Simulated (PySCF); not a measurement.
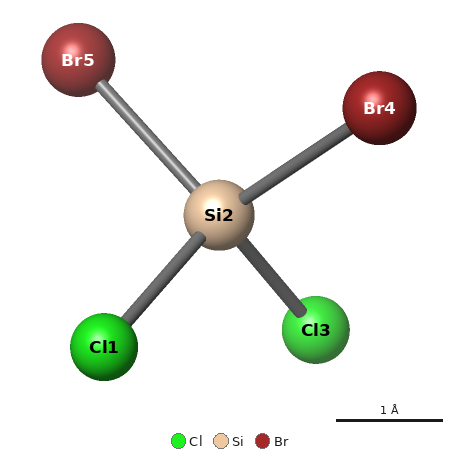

Atoms carry their numbers in the input. The geometry was computed by an optimisation with PBE0-D3(BJ)/def2-SVP. No frequency run is at hand to confirm it as a minimum.

What is the geometry at Si2?

Answer. Si2 has 4 neighbours (Cl1 at 2.04, Cl3 at 2.04, Br4 at 2.20, Br5 at 2.19 Å); the arrangement is tetrahedral.

Cost: the PBE0-D3(BJ)/def2-SVP geometry optimisation behind this (5 atoms in its input) took 51 s (wall time) on one thread of Arm Neoverse V1, with a peak memory of 0.55 GiB. The host was shared with other jobs, which can slow a run.
